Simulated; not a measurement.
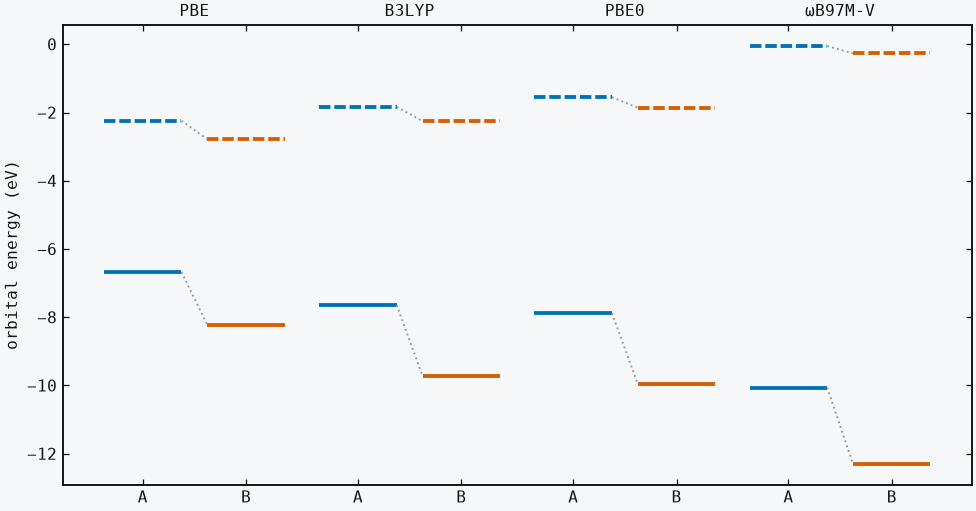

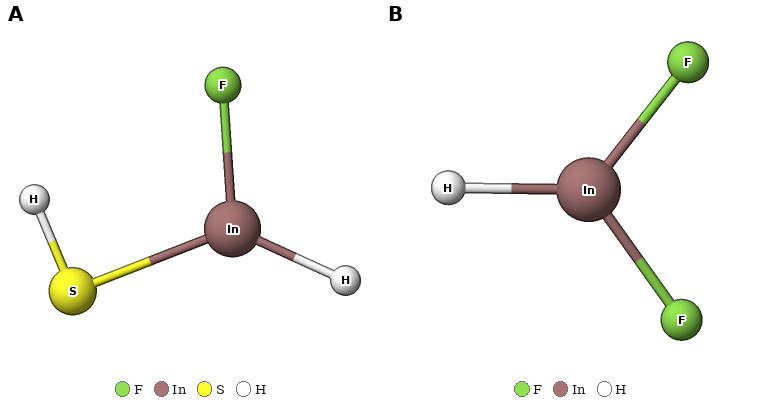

One change: A, InH₂SF (SMILES [F][InH][SH]), becomes B, InHF₂ (SMILES [F][InH][F]). SH on In is replaced by F. HOMO (solid) and LUMO (dashed) computed in def2-TZVPP at PBE0-D4/def2-TZVP geometries, both minima by their frequencies, gas phase.

Q: What does the change do to HOMO and LUMO?

A: PBE: the HOMO falls by 1.56 eV, the LUMO falls by 0.54 eV, and the separation goes from 4.43 to 5.44 eV. B3LYP: the HOMO falls by 2.08 eV, the LUMO falls by 0.42 eV, and the separation goes from 5.81 to 7.48 eV. PBE0: the HOMO falls by 2.07 eV, the LUMO falls by 0.31 eV, and the separation goes from 6.33 to 8.10 eV. ωB97M-V: the HOMO falls by 2.23 eV, the LUMO falls by 0.21 eV, and the separation goes from 10.01 to 12.03 eV.

Q: Do the functionals agree on the effect?

A: They agree on the direction for both levels; the HOMO shift lies between −2.23 and −1.56 eV and the LUMO shift between −0.54 and −0.21 eV, while the separations themselves differ by up to 6.6 eV between functionals.

Caveats: core potentials past krypton; spin-orbit coupling is left out, and with In it can shift these values.
